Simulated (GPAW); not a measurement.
# Electron transmission: CO in line between two Pt chains

The transmission of CO in line between two Pt chains, at zero bias (PBE in GPAW, DZP basis). The grey steps count the channels that the perfect lead has open at each energy, the most that could pass. Spin–orbit coupling is left out. Both spins are treated alike.

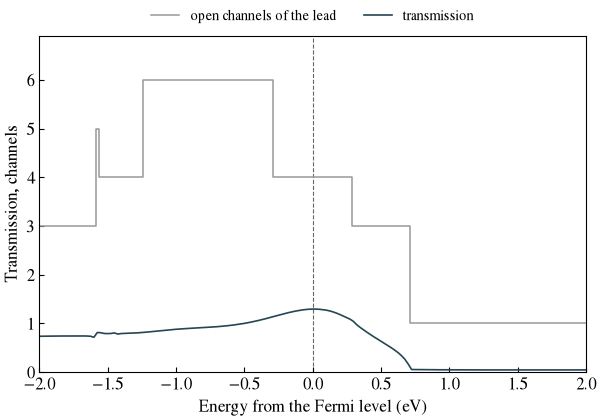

At the Fermi level the lead offers four channels for each spin, of which 1.29 get through. That makes a conductance of 1.29 G₀ (G₀ = 2e²/h). Within this window the smallest share passes near 1.5 eV: 0.044 of one channel. The leads are straight, evenly spaced chains, which a free chain of such atoms needn't be.

Values given without a source come from calculations.

Run time: 6.4 min on 1 thread of Arm Neoverse V1, shared host (GPAW, transmission, PBE, LCAO, Pt16CO, 18 atoms, k-mesh 1×1×2, basis dzp, transverse mesh 1×1).
